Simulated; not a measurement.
A series of calculations on CH8SeSi

### Relaxation

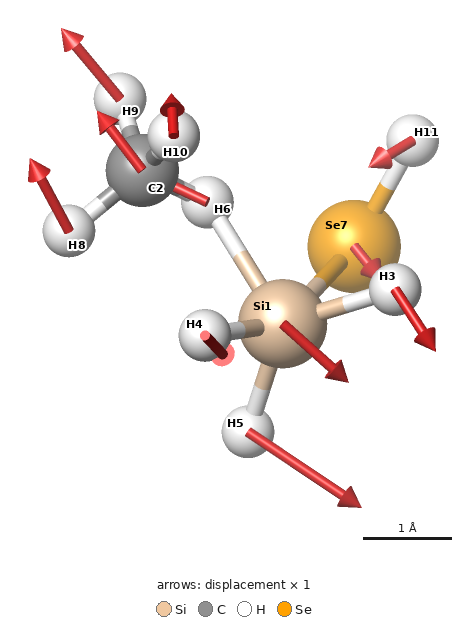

A relaxation of CH$_{8}$SeSi (started from a transition state, displaced along its imaginary mode). The starting structure is drawn; red arrows show the displacements, at their true length. The two geometries are superimposed by the best rigid fit.

The picture is a ball-and-stick view, seen at a tilt.

These are results of an electronic-structure code, RKS PBE0-D4/def2-TZVP, not measurements. (force threshold 0.005 eV/Å; at most 200 steps)

Question: Atoms of which element are displaced furthest, and by how much?

Answer: Hydrogen: up to 1.58 Å, against 1.02 Å for silicon.

Question: What did the optimiser do to the structure, and how much energy did it gain?

Answer: Over 43 accepted moves (52 points after the start) the energy falls by 242.7 kJ/mol. The largest force component goes from 3.3 to 0.004 eV/Å. The line search rejected the trial steps at points 20, 21, 24, 26, 33, 34, 37, 41 and more of the run, counted from 0. The forces were under the threshold at step 31 (counted from 0), but the run went on from there. The largest move after the best rigid fit is that of H5, 1.58 Å. By element the largest moves are H 1.58 Å, Si 1.02 Å, C 0.86 Å, Se 0.56 Å. Near-neighbour distances that change, for instance: Si1–H6 1.797 → 3.694 Å, Si1–C2 2.375 → 4.235 Å, H6–Se7 2.313 → 3.392 Å, Si1–Se7 2.568 → 2.279 Å. Among the angles between lasting bonds that change: H4–Si1–Se7 158.6° → 111.6°, H3–Si1–H5 131.0° → 110.0°, H3–Si1–Se7 90.4° → 111.3°. Cost: 2.1 min on 4 threads of Arm Neoverse V1, on a shared host.

### Relaxation

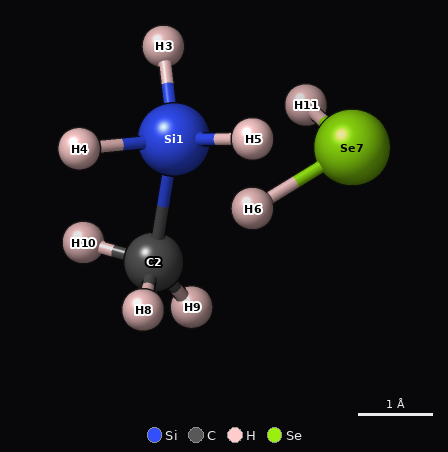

This is the input geometry for a relaxation of CH8SeSi (started from a transition state, displaced along its imaginary mode). The picture is a ball-and-stick view, seen from a free direction.

Method: RKS PBE0-D4/def2-TZVP.

The input:
```yaml
crystal:
  periodic: [false, false, false]
  atoms:
    - {symbol: Si, position_ang: [-0.891570, 0.564155, -0.115758]}
    - {symbol: C, position_ang: [-0.027653, -0.979702, 0.649504]}
    - {symbol: H, position_ang: [-0.881927, 0.697301, -1.600021]}
    - {symbol: H, position_ang: [-2.258102, 0.051376, 0.208619]}
    - {symbol: H, position_ang: [-0.751980, 1.831234, 0.636233]}
    - {symbol: H, position_ang: [0.927035, 0.117177, 0.102054]}
    - {symbol: Se, position_ang: [1.887628, 1.255878, -0.545001]}
    - {symbol: H, position_ang: [-0.481204, -0.942256, 1.642266]}
    - {symbol: H, position_ang: [0.990010, -1.359046, 0.795575]}
    - {symbol: H, position_ang: [-0.518625, -1.723600, 0.021781]}
    - {symbol: H, position_ang: [2.006387, 0.487383, -1.795253]}
basis:
  gaussian: {orbitals: def2-TZVP}
hamiltonian: {xc: pbe0, dispersion: d4}
relax: {f_tol: 0.005, max_steps: 200}
```

Command:
```bash
dft run in.yaml --threads 4 --pin off --events-out ev --progress --plain --max-ram 9574MiB
```

### Where does the relaxation end?

The largest move after the best rigid fit is that of H6, 2.08 Å. Largest moves by element: H 2.08 Å, Se 1.02 Å, C 0.50 Å, Si 0.44 Å. Among the contacts that change: C2–H6 1.554 → 4.061 Å, Si1–H6 1.885 → 3.588 Å, Si1–Se7 2.896 → 4.126 Å, H6–Se7 1.624 → 1.467 Å. Bond angles that change, for instance: Si1–C2–H9 138.3° → 110.1°, C2–Si1–H4 92.8° → 111.1°, Si1–C2–H10 96.7° → 110.8°. After 35 accepted moves (39 points after the start) the energy has fallen by 35.5 kcal/mol. Largest force component: 1.5 eV/Å at the start, 0.00069 eV/Å at the end. The line search rejected the trial steps at points 10, 13, 18, 22 of the run, counted from 0. The forces were under the threshold at step 30 (counted from 0), but the run went on from there. The run took 97 s on 4 threads of Arm Neoverse V1, on a shared host.

The structure at the end:

```xyz
11

Si   -1.1974    0.2587   -0.0247
C    -0.4303   -1.2639    0.7380
H    -0.8785    0.3472   -1.4767
H    -2.6790    0.2408    0.1181
H    -0.6900    1.4969    0.6292
H     1.9956    1.8955   -0.0542
Se    2.8159    0.8931   -0.7430
H    -0.6648   -1.3245    1.8030
H     0.6556   -1.2347    0.6244
H    -0.8040   -2.1697    0.2554
H     1.8768    0.8605   -1.8695
```

The end point in the same view:

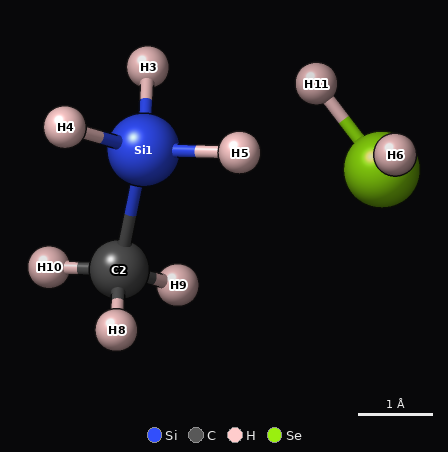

### Reaction

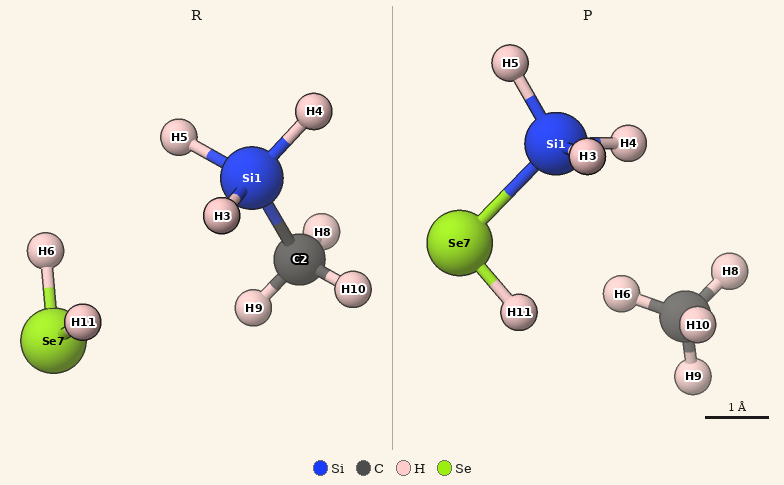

Reactant (R) and product (P) of one elementary step of CH$_{8}$SeSi. A ball-and-stick model, seen at a tilt.

Stationary points at PBE0-D4/def2-TZVP, single-point energies with CCSD(T)/CBS (def2-TZVPP where no basis is named). The energies are electronic, without zero-point or thermal terms, and both ends are the minima reached downhill from the saddle, with any fragments still in contact. CCSD(T)/CBS stands for a frozen-core estimate: MP2 correlation extrapolated from def2-TZVPP and def2-QZVPP, CCSD(T) minus MP2 from the smaller set.

R:
```xyz
11

Si   -1.1991    0.2508   -0.0236
C    -0.4223   -1.2729    0.7270
H    -0.8796    0.3536   -1.4746
H    -2.6807    0.2216    0.1177
H    -0.7007    1.4869    0.6410
H     1.9828    1.9093   -0.0366
Se    2.8104    0.9183   -0.7330
H    -0.6573   -1.3440    1.7913
H     0.6634   -1.2354    0.6147
H    -0.7894   -2.1772    0.2366
H     1.8725    0.8887   -1.8605
```

P:
```xyz
11

Si   -0.9275    1.7376   -0.7504
C     0.4753   -1.8452    1.0193
H    -1.5447    1.3644   -2.0476
H    -1.3660    0.7771    0.2922
H    -1.3298    3.1144   -0.3744
H     0.9163   -0.8545    1.1272
Se    1.3448    1.8233   -0.9096
H    -0.3497   -1.9543    1.7229
H     1.2298   -2.6046    1.2233
H     0.1001   -1.9713    0.0033
H     1.4514    0.4130   -1.3064
```

Predict the saddle point between them and the barrier.

Answer. Counted by bonded pieces, R holds CH₆Si + H₂Se and P holds CH₄ + SiH₄Se. From R over the saddle to P, bonds form: Si1–Se7 (4.13 → 2.73 → 2.28 Å), C2–H6 (4.06 → 1.29 → 1.09 Å). Bonds break: Si1–C2 (1.87 → 2.15 → 4.24 Å), H6–Se7 (1.47 → 1.97 → 3.39 Å). The saddle has one imaginary mode, 862i cm⁻¹. With CCSD(T)/CBS the barrier is 53.9 kcal/mol from R and 69.3 kcal/mol from P, and P lies 15.3 kcal/mol below R.

Saddle geometry:

```xyz
11

Si   -0.8188    0.7084   -0.2008
C     0.0358   -1.0537    0.6823
H    -0.9146    0.7295   -1.6739
H    -2.1133    0.0590    0.2108
H    -0.7736    1.9249    0.6358
H     0.7244   -0.0768    0.2085
Se    1.8058    1.3557   -0.5963
H    -0.4624   -0.9452    1.6437
H     1.0356   -1.4709    0.8518
H    -0.5000   -1.7260    0.0128
H     1.9812    0.4949   -1.7746
```

The saddle point in the same view, with dashed sticks for the bonds that form or break:

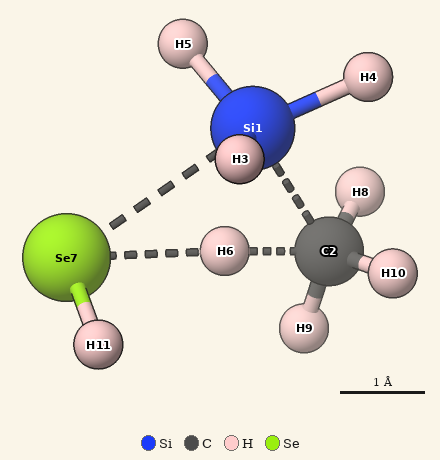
